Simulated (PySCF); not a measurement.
## Electronic structure of C5H10Cl2Si in real space

Input

```
{"job": {"kind": "nmr", "xc": "PBE0", "basis": "pcSseg-1"}, "charge": 0, "multiplicity": 1}
C     -2.288111     0.031010     0.508827
C     -1.466948     0.180938    -0.757561
Cl    -1.120853     1.918895    -1.026157
C     -0.130604    -0.555760    -0.745329
Cl    -0.529480    -2.331333    -0.795781
C      0.752585    -0.260273     0.415616
C      2.233619    -0.650907     0.288692
Si     1.957138     1.207308     0.362984
H     -3.249258     0.524864     0.389482
H     -1.774616     0.473886     1.358162
H     -2.457820    -1.025697     0.703592
H     -2.047962    -0.141760    -1.626279
H      0.395560    -0.368843    -1.685170
H      0.304459    -0.536333     1.362960
H      2.511464    -1.113956    -0.648562
H      2.645377    -1.193565     1.127567
H      2.081756     1.958835    -0.868742
H      2.174935     1.889009     1.624042
```

Run with:

```sh
OMP_NUM_THREADS=1 python probes_run.py task.json out
```

Geometry: GFN2-xTB.

The calculation used PBE0/pcSseg-1, SCF density, gas phase, non-relativistic in PySCF.

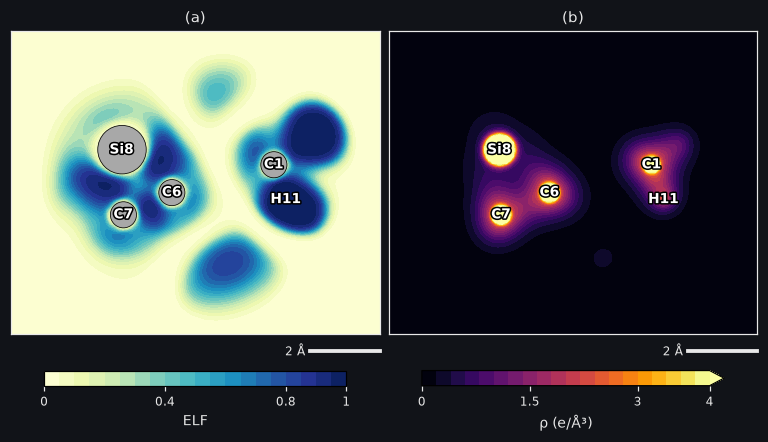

Figure 1. (a) ELF; (b) total electron density on the plane of atoms C6, C7 and Si8. Grey discs cover the atomic cores in the ELF map.

**Describe what can be read from this map.**

The plane passes through C, Si and H nuclei.
C–Si (1.88 Å): the density is about 0.84 e/Å³ at the midpoint; the ELF peaks at about 0.85 between the atoms, as expected for localised, covalent bonding.
C–H (1.09 Å): ρ is about 2 e/Å³ halfway; the ELF climbs to about 1 towards the hydrogen, as it does in any bond to H; a covalent bond by its length.
C–C (1.54 Å): ρ is about 1.6 e/Å³ halfway; the ELF peaks at about 0.90 between the atoms: a shared electron pair.
The ELF also peaks beside Cl5, away from the bonds: lone-pair regions.

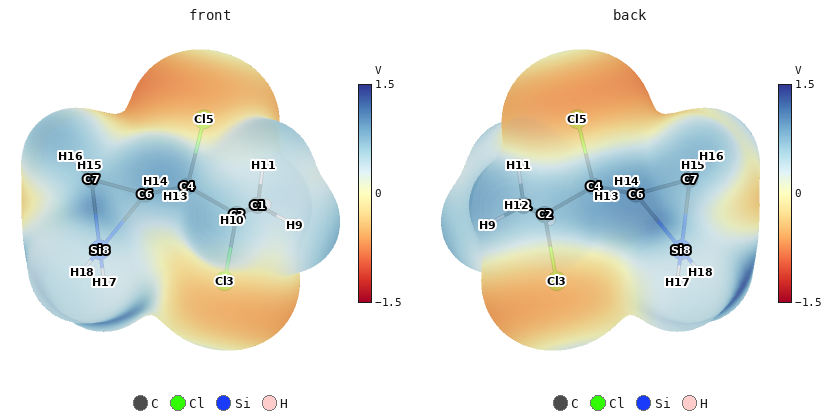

Figure 2. The molecular electrostatic potential painted on the density surface at 0.002 e/bohr³, seen from the front and from behind; the colour scale runs from red (negative) to blue (positive).

**Where is the surface potential most negative and most positive?**

The most negative region (about −0.7 V, or −16 kcal/mol for a unit charge) lies over Cl5, the most positive (about +1.3 V, or +30 kcal/mol for a unit charge) over Si8. Cl3 shows a σ-hole: about +0.2 V at the tip opposite its bond, against about −0.4 V, or −9 kcal/mol for a unit charge on its flanks.

**What dipole moment does the calculation give?**

Its dipole moment is 1.13 D.

The PBE0/pcSseg-1 NMR shielding run behind this (18 atoms in its input) took 81 s on one thread of Arm Neoverse N1, with a peak memory of 0.92 GiB. The host was shared with other jobs.
